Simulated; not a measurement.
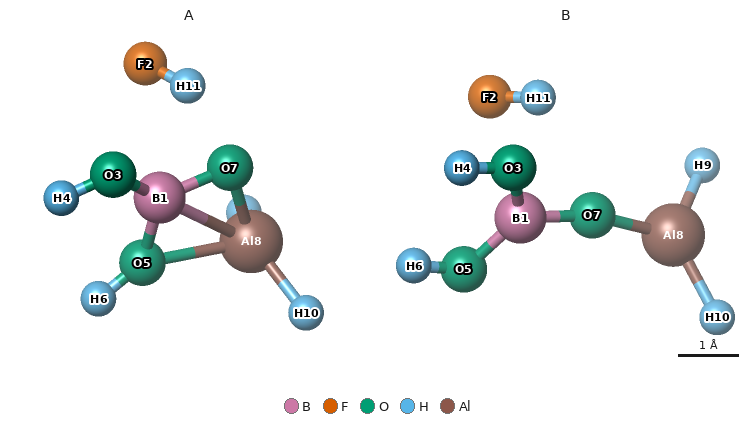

Two geometries of AlBH₅O₃F, drawn at one scale. One is the start of a relaxation, the other its converged end. Style: ball-and-stick. Shown at a tilt.

Theory: RKS PBE0-D4/def2-SVP. (no spin polarisation; force threshold 0.03 eV/Å; at most 50 steps)

> Which one is relaxed?

Structure A is the relaxed one. The run was meant to prepare an end point of a later path (reaction) calculation, from a guessed geometry; whether the relaxed structure still is that end point isn't judged here. Over 27 accepted moves (28 points after the start) the energy falls by 10.8 kcal/mol. Largest force component: 0.68 eV/Å at the start, 0.016 eV/Å at the end. The line search rejected the trial step at point 9 of the run, counted from 0. The atom that moves furthest after the best rigid fit is H9 (1.64 Å). Largest moves by element: H 1.64 Å, O 0.97 Å, F 0.78 Å, Al 0.78 Å, B 0.48 Å. Near-neighbour distances that change, for instance: O5–Al8 3.758 → 2.022 Å, B1–Al8 3.049 → 2.385 Å, O7–Al8 1.694 → 1.830 Å, B1–O5 1.365 → 1.440 Å. New bonds form, among them: O5–Al8 (3.76 → 2.02 Å). Bond angles that change, for instance: B1–O7–Al8 165.6° → 96.4°, O3–B1–O7 115.8° → 128.0°, B1–O5–H6 114.7° → 126.3°.

Limits of the set-up: the start holds two separate molecules, 2.2 Å apart at their closest, whose relative position is a soft coordinate.

The PBE0-D4/def2-SVP relaxation behind this (11 atoms in its input) needed 54 s on 4 threads of Arm Neoverse V2, with a peak memory of 0.25 GiB. The command was `dft run input.yaml --threads 4 --pin off --max-ram 5120MiB --backend cpu --events-out ev --progress --plain --runs-dir out`. The host was shared, so the time is rough. The program was a development build.
